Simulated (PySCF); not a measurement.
**Run report: C7H14GeO, geometry relaxation**

The run: geometry relaxation of C7H14GeO. Method and program: PBE0-D3(BJ)/def2-SVP geometry optimisation, gas phase (PySCF 2.14.0).

It belongs to a series of runs on one base structure; here: constitutional isomer.

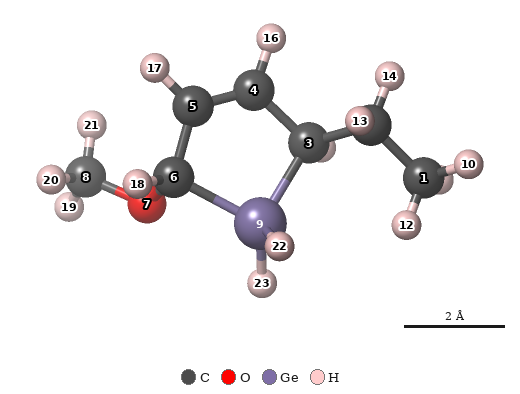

*The input geometry (ball-and-stick view, seen at a tilt; atoms are numbered from 1 in the order of the input). Sticks mark near contacts.*

Bond lengths as drawn: C–C 1.29 to 1.54 Å, C–Ge 1.99 Å, C–H 1.06 to 1.11 Å, C–O 1.41 to 1.44 Å and Ge–H 1.48 to 1.54 Å.

Input file
```
{"job": {"xc": "PBE0", "basis": "def2-SVP", "d3": "d3bj", "grid": 1, "shake": 0.01, "kind": "geom"}, "charge": 0, "multiplicity": 1}
C     -3.366430    -0.471600    -0.117310
C     -2.376180     0.680860    -0.107060
C     -1.026100     0.200380     0.373650
C      0.020430     1.326090     0.465960
C      1.217550     1.183580    -0.005320
C      1.645200    -0.117030    -0.590830
O      2.349030    -0.961480     0.335890
C      3.608150    -0.467950     0.736550
Ge    -0.070690    -1.099510    -0.788020
H     -4.349900    -0.100820    -0.484970
H     -3.538180    -0.848280     0.889270
H     -3.029320    -1.253210    -0.757280
H     -2.293390     1.106740    -1.121960
H     -2.744870     1.491550     0.553250
H     -1.134400    -0.236690     1.383160
H     -0.348960     2.263480     0.927790
H      1.943590     2.005160     0.059860
H      2.271600     0.050150    -1.465930
H      4.062920    -1.278240     1.316510
H      4.193440    -0.223620    -0.122040
H      3.483820     0.418180     1.363380
H     -0.614650    -1.135800    -2.223460
H      0.045010    -2.508400    -0.345300
```

The first line tells a small driver script what to run in PySCF; the rest is the geometry in Å.

Machine: 1 CPU thread, shared host.

Launch command:
```bash
OMP_NUM_THREADS=1 python <driver script> task.json out
```

Output
```
step   0  E = -2426.17204902  max force = 0.072782
step   1  E = -2426.18247034  max force = 0.007851
step   2  E = -2426.18286463  max force = 0.002320
step   3  E = -2426.18288058  max force = 0.002603
step   4  E = -2426.18293422  max force = 0.000461
step   5  E = -2426.18295168  max force = 0.000285
step   6  E = -2426.18297055  max force = 0.000350
step   7  E = -2426.18299128  max force = 0.000323
step   8  E = -2426.18301093  max force = 0.000310
step   9  E = -2426.18302612  max force = 0.000266
step  10  E = -2426.18303496  max force = 0.000226
optimisation converged
```

Trajectory as extended XYZ (Å, eV, eV/Å), 5 of the 11 frames kept, from step=0 to step=10
```
23
Properties=species:S:1:pos:R:3:forces:R:3 step=0 energy=-66019.50418
C    -3.3664   -0.4716   -0.1173   -1.1357   1.8021   0.2042
C    -2.3762    0.6809   -0.1071   -0.1760  -0.2786   0.0628
C    -1.0261    0.2004    0.3736    1.1096   0.5660   0.1011
C     0.0204    1.3261    0.4660   -3.7426   0.0079   1.1172
C     1.2175    1.1836   -0.0053    2.7366   0.2549  -0.7092
C     1.6452   -0.1170   -0.5908    0.0451  -1.0122   0.6998
O     2.3490   -0.9615    0.3359    0.0718   0.3874  -0.2633
C     3.6082   -0.4679    0.7366   -1.5832  -0.7268   0.6350
Ge   -0.0707   -1.0995   -0.7880    0.0812   1.1061  -0.3709
H    -4.3499   -0.1008   -0.4850    0.2805  -0.3351   0.0363
H    -3.5382   -0.8483    0.8893    0.0590  -0.3118   0.3614
H    -3.0293   -1.2532   -0.7573    0.3134  -1.0637  -0.7271
H    -2.2934    1.1067   -1.1220    0.0345   0.0511   0.0340
H    -2.7449    1.4915    0.5533    0.0361  -0.0585  -0.1102
H    -1.1344   -0.2367    1.3832   -0.0476  -0.0539  -0.0110
H    -0.3490    2.2635    0.9278    0.3192  -0.2165  -0.1325
H     1.9436    2.0052    0.0599   -0.0377  -0.0199  -0.0210
H     2.2716    0.0502   -1.4659    0.2244  -0.0595  -0.6115
H     4.0629   -1.2782    1.3165    0.2886   0.0657   0.0656
H     4.1934   -0.2236   -0.1220    0.9901   0.3022  -0.9968
H     3.4838    0.4182    1.3634    0.2038   0.3593   0.3044
H    -0.6147   -1.1358   -2.2235   -0.1333   0.1836  -0.1483
H     0.0450   -2.5084   -0.3453    0.0621  -0.9498   0.4799
23
Properties=species:S:1:pos:R:3:forces:R:3 step=2 energy=-66019.79849
C    -3.4295   -0.5676   -0.0910    0.0098  -0.0369  -0.0385
C    -2.4243    0.5715   -0.0786    0.0284   0.0070   0.0120
C    -1.0434    0.1586    0.4327   -0.0302  -0.0089  -0.0264
C    -0.0650    1.2994    0.4948    0.0771   0.1193   0.0243
C     1.1888    1.1915    0.0256   -0.1156  -0.0883   0.0229
C     1.6568   -0.1287   -0.5426    0.0756   0.0519  -0.0399
O     2.4872   -0.8679    0.3298   -0.0544  -0.0441   0.0191
C     3.7161   -0.2728    0.6069    0.1024   0.0347  -0.0771
Ge   -0.0538   -1.1096   -0.7167    0.0083  -0.0469  -0.0031
H    -4.4110   -0.2381   -0.4639    0.0004   0.0043   0.0149
H    -3.5748   -0.9846    0.9184    0.0026   0.0035   0.0028
H    -3.0923   -1.3936   -0.7411   -0.0112   0.0307   0.0203
H    -2.3243    0.9932   -1.0942   -0.0025  -0.0013   0.0031
H    -2.8088    1.3948    0.5514   -0.0110   0.0035  -0.0069
H    -1.1603   -0.2756    1.4437    0.0155   0.0016  -0.0025
H    -0.4045    2.2502    0.9268   -0.0268   0.0037   0.0090
H     1.8729    2.0467    0.0731   -0.0080  -0.0167   0.0060
H     2.1831    0.0311   -1.5067   -0.0233  -0.0118   0.0037
H     4.3131   -0.9902    1.1882   -0.0128   0.0024   0.0064
H     4.2741   -0.0276   -0.3222   -0.0313  -0.0148   0.0501
H     3.6187    0.6572    1.1988   -0.0039  -0.0045   0.0076
H    -0.6149   -1.0531   -2.1529    0.0067  -0.0037  -0.0125
H     0.0206   -2.5665   -0.2336    0.0040   0.0151   0.0047
23
Properties=species:S:1:pos:R:3:forces:R:3 step=5 energy=-66019.80085
C    -3.4345   -0.5614   -0.0985    0.0009   0.0035   0.0045
C    -2.4290    0.5777   -0.0840   -0.0019   0.0034   0.0016
C    -1.0514    0.1646    0.4328    0.0081   0.0017  -0.0035
C    -0.0718    1.3057    0.5066   -0.0134   0.0102   0.0043
C     1.1834    1.1916    0.0463   -0.0035  -0.0146  -0.0039
C     1.6549   -0.1238   -0.5290    0.0003  -0.0147   0.0119
O     2.4877   -0.8653    0.3398    0.0118   0.0105  -0.0027
C     3.7337   -0.2861    0.5841   -0.0132  -0.0098   0.0027
Ge   -0.0538   -1.1100   -0.7052    0.0017   0.0083  -0.0102
H    -4.4177   -0.2293   -0.4642   -0.0018   0.0017   0.0019
H    -3.5759   -0.9805    0.9107    0.0025  -0.0030  -0.0007
H    -3.1002   -1.3843   -0.7518   -0.0010  -0.0007  -0.0046
H    -2.3263    0.9991   -1.0994    0.0029  -0.0021  -0.0011
H    -2.8177    1.4013    0.5433    0.0005   0.0019  -0.0025
H    -1.1718   -0.2699    1.4434   -0.0027  -0.0018   0.0002
H    -0.4158    2.2538    0.9413    0.0020   0.0033   0.0042
H     1.8713    2.0428    0.1048    0.0001  -0.0026   0.0065
H     2.1757    0.0375   -1.4948   -0.0035   0.0074  -0.0055
H     4.3238   -1.0018    1.1743    0.0015  -0.0005  -0.0006
H     4.2795   -0.0728   -0.3569    0.0044   0.0006  -0.0066
H     3.6611    0.6571    1.1584    0.0016   0.0002  -0.0026
H    -0.6032   -1.0659   -2.1471    0.0017  -0.0072   0.0009
H     0.0224   -2.5615   -0.2087    0.0010   0.0043   0.0057
23
Properties=species:S:1:pos:R:3:forces:R:3 step=8 energy=-66019.80247
C    -3.4495   -0.5261   -0.1165    0.0027  -0.0034  -0.0015
C    -2.4324    0.6024   -0.0879   -0.0012   0.0042  -0.0127
C    -1.0673    0.1747    0.4485    0.0132  -0.0071   0.0159
C    -0.0762    1.3043    0.5434    0.0070  -0.0008  -0.0036
C     1.1824    1.1804    0.0948   -0.0094   0.0029   0.0007
C     1.6452   -0.1295   -0.4987    0.0071   0.0015  -0.0064
O     2.4968   -0.8730    0.3487   -0.0006   0.0000  -0.0013
C     3.7677   -0.3232    0.5186    0.0028  -0.0011  -0.0071
Ge   -0.0652   -1.1136   -0.6692    0.0002  -0.0040   0.0023
H    -4.4289   -0.1799   -0.4793   -0.0003   0.0006  -0.0017
H    -3.5963   -0.9553    0.8878   -0.0004   0.0005  -0.0002
H    -3.1226   -1.3448   -0.7790   -0.0025   0.0045   0.0040
H    -2.3105    1.0215   -1.1022   -0.0007   0.0011   0.0013
H    -2.8208    1.4310    0.5328    0.0004  -0.0003   0.0013
H    -1.2076   -0.2596    1.4568   -0.0115   0.0036  -0.0024
H    -0.4122    2.2505    0.9884    0.0007  -0.0005   0.0039
H     1.8805    2.0215    0.1756    0.0016  -0.0010   0.0014
H     2.1483    0.0423   -1.4726   -0.0056   0.0009   0.0018
H     4.3623   -1.0335    1.1108    0.0003  -0.0013  -0.0009
H     4.2784   -0.1621   -0.4527   -0.0026  -0.0010   0.0069
H     3.7482    0.6430    1.0579    0.0001  -0.0006   0.0002
H    -0.6028   -1.0978   -2.1157   -0.0025  -0.0026  -0.0006
H     0.0068   -2.5553   -0.1438    0.0013   0.0039  -0.0014
23
Properties=species:S:1:pos:R:3:forces:R:3 step=10 energy=-66019.80312
C    -3.4668   -0.4640   -0.1467   -0.0018  -0.0007  -0.0019
C    -2.4264    0.6422   -0.0941    0.0050   0.0013  -0.0112
C    -1.0849    0.1864    0.4795    0.0047  -0.0095   0.0092
C    -0.0739    1.2956    0.6019    0.0070  -0.0029  -0.0020
C     1.1852    1.1581    0.1596   -0.0005   0.0053  -0.0027
C     1.6312   -0.1441   -0.4624   -0.0040   0.0116  -0.0095
O     2.5103   -0.8926    0.3501   -0.0030  -0.0078   0.0020
C     3.8044   -0.3782    0.4284    0.0116   0.0062  -0.0009
Ge   -0.0841   -1.1242   -0.6131   -0.0016  -0.0005   0.0031
H    -4.4332   -0.0940   -0.5210    0.0015  -0.0001  -0.0027
H    -3.6375   -0.8980    0.8517   -0.0041   0.0045   0.0008
H    -3.1480   -1.2840   -0.8111    0.0021  -0.0019   0.0028
H    -2.2685    1.0555   -1.1059   -0.0033   0.0034   0.0008
H    -2.8125    1.4811    0.5140    0.0007  -0.0013   0.0033
H    -1.2633   -0.2429    1.4838   -0.0101   0.0046  -0.0011
H    -0.3953    2.2386    1.0642    0.0001  -0.0046   0.0039
H     1.8983    1.9840    0.2649    0.0016  -0.0004  -0.0007
H     2.1036    0.0416   -1.4490   -0.0001  -0.0031   0.0013
H     4.4113   -1.0868    1.0100   -0.0018  -0.0007   0.0004
H     4.2625   -0.2657   -0.5752   -0.0018   0.0000   0.0024
H     3.8461    0.6058    0.9334   -0.0016  -0.0014   0.0023
H    -0.6169   -1.1425   -2.0612   -0.0039   0.0002   0.0003
H    -0.0170   -2.5534   -0.0552    0.0032  -0.0023   0.0000
```

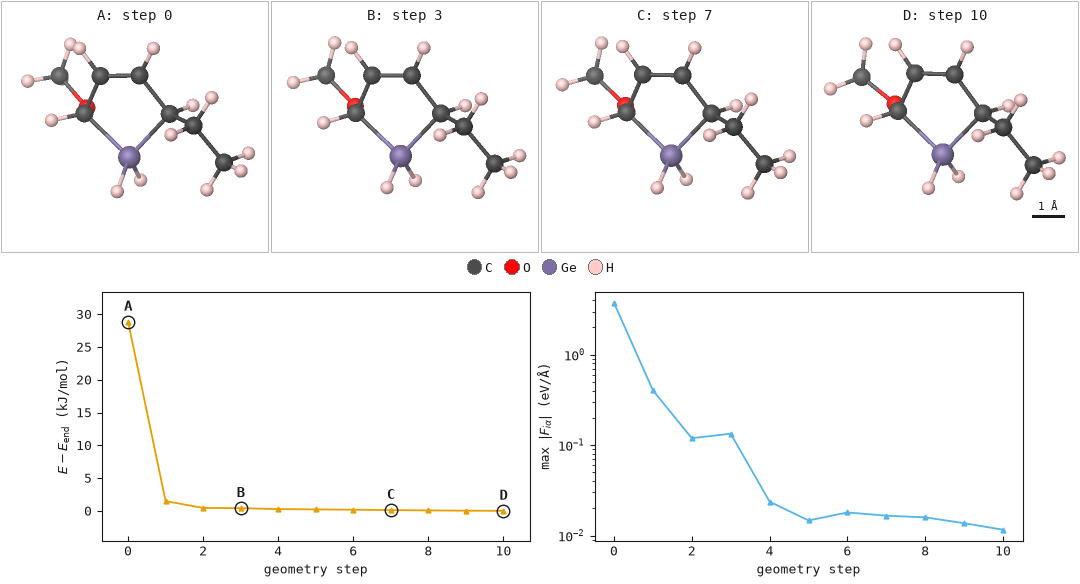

*Frames of the relaxation (ball-and-stick view, seen at a tilt) above the curves, on which the letters mark them (steps are counted from 0).*

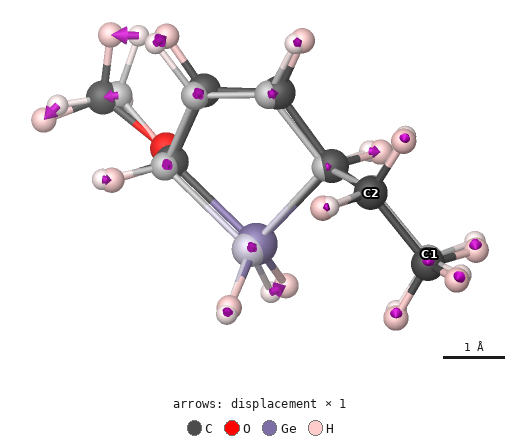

*Start (faint) and end (solid) with the displacements as pink arrows, at true length (ball-and-stick view, seen at a tilt). The two geometries are laid on each other by the best rigid fit.*

The largest move after the best rigid fit is that of H21, 0.47 Å. Largest moves by element: H 0.47 Å, C 0.25 Å, Ge 0.17 Å, O 0.17 Å. Among the contacts that change: Ge9–H23 1.481 → 1.536 Å, C4–C5 1.294 → 1.342 Å, C8–H20 1.067 → 1.109 Å, C1–H12 1.065 → 1.103 Å. Among the angles that change: O7–C6–Ge9 101.3° → 108.7°, Ge9–C6–H18 119.5° → 112.6°, H22–Ge9–H23 106.5° → 110.2°. After 10 geometry steps the energy has fallen by 28.8 kJ/mol. Largest force component: 3.7 eV/Å at the start, 0.012 eV/Å at the end. (Atoms are counted from 1 in the order of the input.)

Summary

```tsv
quantity	value
outcome	converged
total energy	−2426.183035 hartree
dipole moment	1.17 D
point group	C1
wall time	9.3 min
peak memory	1.1 GiB
```

Hardware: one thread of Arm Neoverse N1. The machine was shared with other jobs.
